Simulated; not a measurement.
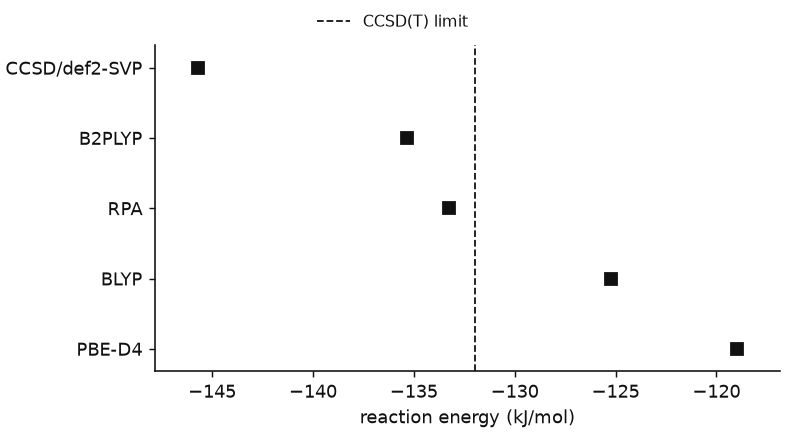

Electronic reaction energy of CH₆B₂O (BB(C)O) + NH₃ (N) → CH₆BNO (CB(N)O) + BH₃ (B) (SMILES in brackets) at several levels (functionals in def2-TZVPP unless a basis is named), isolated molecules at PBE0-D4 triple-zeta geometries, minima by their frequencies, no zero-point or thermal terms. The line is frozen-core CCSD(T) at the basis limit (MP2 extrapolated from triple and quadruple zeta, plus CCSD(T) less MP2 in a smaller set). B2PLYP and RPA hold a correlation term that converges slowly with the basis, so part of the distance to the limit is basis error. No dispersion term is added to B2PLYP and BLYP. The distance of CCSD/def2-SVP to the limit includes basis error.

Question: What do zero-point energy and temperature add?

Answer: Zero-point change −1.2 kJ/mol; at 298.15 K and 1 bar the CCSD(T) limit plus thermal terms gives an enthalpy of reaction of −134.6 and a free energy of −129.6 kJ/mol (harmonic PBE0-D4 modes, ideal gas).

Question: Give the values.

Answer:
```tsv
level	kJ/mol	less CCSD(T) limit
CCSD/def2-SVP	−145.7	−13.7
B2PLYP	−135.4	−3.4
RPA	−133.3	−1.3
BLYP	−125.2	6.7
PBE-D4	−119.0	13.0
CCSD(T) limit	−132.0	0.0
```
